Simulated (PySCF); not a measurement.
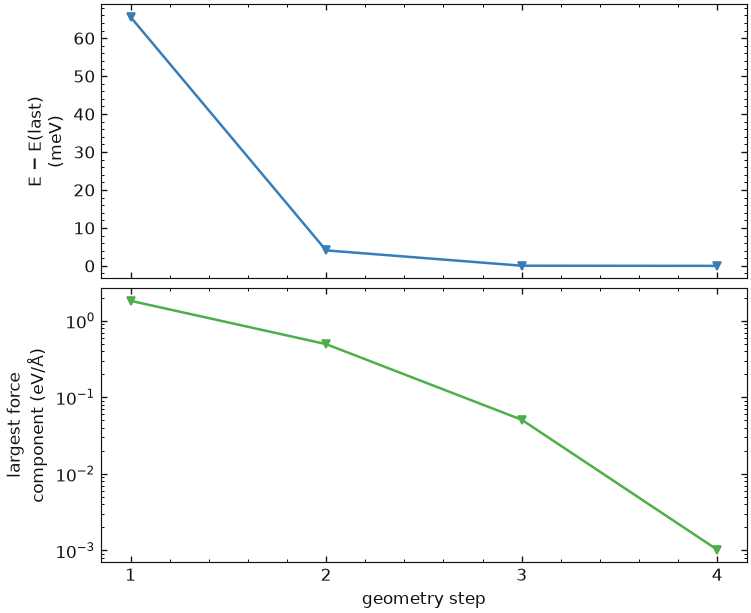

History of a geometry optimisation. The start has point group D∞h, which is kept. A held symmetry can leave a saddle point.

System: O₂V molecule (charge +1).
Method: RKS-based PBE0, V def2-TZVP, O def2-TZVP; non-relativistic Hamiltonian; density fitting (PySCF).

Question: How did the optimisation end?

Answer: The optimisation met its thresholds at geometry 4, counting the start as the first. The energy fell by about 66 meV from the first step to the last. The largest force component goes from about 1.8 eV/Å at the start to 10⁻³ eV/Å at the end.

The PySCF run behind this (3 atoms in its input) needed 2.9 s of wall time on 4 threads (processor not recorded).
